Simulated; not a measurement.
**CCSD/def2-TZVPPD (core potential) run of AgBr (silver bromide)**

What is the electronic atomisation energy of AgBr (silver bromide) at CCSD/def2-TZVPPD (core potential)? 

Program for the calculation: unnamed code.

**1. The structure to begin with**

AgBr: 2 atoms, total charge 0, spin state singlet. SMILES: `[Br][Ag]`. The coordinates come from a PBE0-D4/def2-TZVP relaxation.

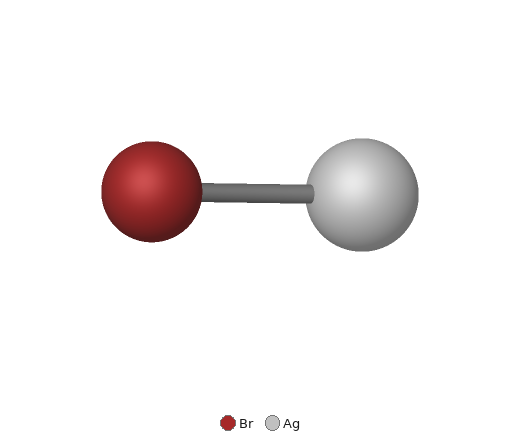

The structure, seen from a chosen angle (bromine red, silver light grey).

**2. The energy at CCSD/def2-TZVPPD (core potential)**

Input file in.yaml:

```yaml
basis:
  gaussian: {orbitals: def2-TZVPPD.json}
crystal:
  periodic: [false, false, false]
  atoms:
    - {symbol: Br, position_ang: [1.040000, -0.393400, 0.519100]}
    - {symbol: Ag, position_ang: [-1.010500, 0.333200, -0.515000]}
accuracy: high
correlation: {method: ccsd, frozen_orbitals: {Ag: 0, Br: 9}}
scf: {omitted_lower_state_checks: [cluster_reference, increment]}
```

The basis set def2-TZVPPD is read from a file made from the Basis Set Exchange's data (not shown).

Started as:

```bash
dft run in.yaml --threads 1 --pin off --max-ram 3480MiB --events-out events.jsonl --progress --plain --runs-dir runs
```

The program printed:

```text
Warning: RAYON_NUM_THREADS=1 ignored (pool sized by the plan → 1); use --threads N
[... 12 lines left out ...]
9 core orbitals not correlated: weight in the atoms' cores, before any rotation towards them, 1.000 or more for the frozen orbitals, at most 0.000 for the correlated occupied ones
[... 25 lines left out ...]
Total energy: -74001.31223343 eV, -2719.4980646874 hartree
Checks for a lower state left out: cluster_reference, increment
```

It took 14 s on 1 thread of Arm Neoverse V1, shared host; peak memory 0.56 GiB.

**3. The Ag atom, same level**

Input file in.yaml:

```yaml
crystal:
  periodic: [false, false, false]
  atoms:
    - symbol: Ag
      position_ang: [0.000000, 0.000000, 0.000000]
basis:
  gaussian: {orbitals: def2-TZVPPD.json}
magnetization: {spin_polarized: true, initial_magnetization: 1}
correlation: {method: ccsd, frozen_orbitals: {Ag: 0}}
accuracy: high
scf: {omitted_lower_state_checks: [cluster_reference, increment]}
```

The basis set def2-TZVPPD is read from a file made from the Basis Set Exchange's data (not shown).

Run the same way, it converges to -146.74009 Eh (log not shown).

**4. The Br atom at the same level**

Input file molecule.yaml:

```yaml
crystal:
  periodic: [false, false, false]
  atoms:
    - symbol: Br
      position_ang: [0.000000, 0.000000, 0.000000]
basis:
  gaussian:
    orbitals: def2-TZVPPD.json
total_charge: 0
correlation:
  method: ccsd
  frozen_orbitals: {Br: 9}
magnetization:
  spin_polarized: true
  initial_magnetization: 1
accuracy: high
scf:
  omitted_lower_state_checks: [cluster_reference, increment]
```

The basis set def2-TZVPPD is read from a file made from the Basis Set Exchange's data (not shown).

Run the same way, it converges to -2572.65630 Eh (log not shown).

**5. What came out**

At CCSD/def2-TZVPPD (core potential), 9 core orbitals frozen:

```
                                             quantity           value
                               molecule: total energy  -2719.49806 Eh
molecule: correlation energy (9 core orbitals frozen)      -908.3 mEh
                              molecule: T1 diagnostic           0.016
                                Ag atom: total energy   -146.74009 Eh
                          Ag atom: correlation energy      -623.1 mEh
                                        Ag atom: ⟨S²⟩           0.752
                               Ag atom: T1 diagnostic           0.015
                                Br atom: total energy  -2572.65630 Eh
 Br atom: correlation energy (9 core orbitals frozen)      -257.8 mEh
                                        Br atom: ⟨S²⟩           0.759
                               Br atom: T1 diagnostic           0.005
                        electronic atomisation energy        2.767 eV
```

What this shows: Taking the molecule apart into free atoms costs 2.77 eV (267 kJ/mol), before zero-point energy and without spin-orbit coupling.
